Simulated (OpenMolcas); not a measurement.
**How basis sets differ on C2H6AlN (SMILES CC#[N+][AlH3-])**

C2H6AlN: 10 atoms, total charge 0, spin state singlet. SMILES: `CC#[N+][AlH3-]`. The shape is that of a PBE0-D4/def2-TZVP optimisation.

Quantity: the HOMO–LUMO gap, in eV. The values are calculated.

```json
{"level": "HF/ANO-RCC-MB (DKH2)", "kind": "Hartree–Fock", "program": "OpenMolcas", "value (eV)": "14.47", "CPU time": "5.4 s"}
{"level": "HF/STO-3G", "kind": "Hartree–Fock", "program": "OpenMolcas", "value (eV)": "15.01", "CPU time": "2.2 s"}
{"level": "HF/3-21G", "kind": "Hartree–Fock", "program": "OpenMolcas", "value (eV)": "13.71", "CPU time": "3.9 s"}
{"level": "HF/6-31G* (spherical functions)", "kind": "Hartree–Fock", "program": "OpenMolcas", "value (eV)": "13.72", "CPU time": "8.2 s"}
```

The values span 13.71 to 15.01 eV. A Hartree–Fock LUMO above zero doesn't converge with the basis: it sinks as sets grow more diffuse. Orbital gaps aren't excitation energies. CPU times are rough (shared hosts, several kinds of processor and program).

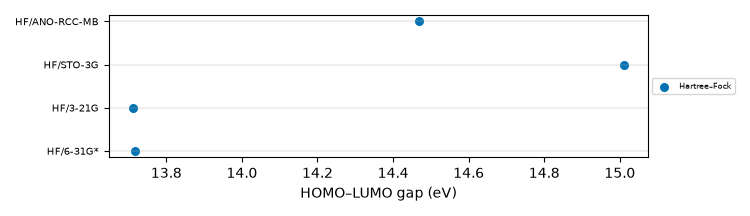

The values of the table, level by level.

Hardware for the timed runs behind this: one thread of AMD EPYC 7R43 (Zen 3) or Intel Xeon Platinum 8259CL (Skylake/Cascade Lake). The machines were shared with other jobs.
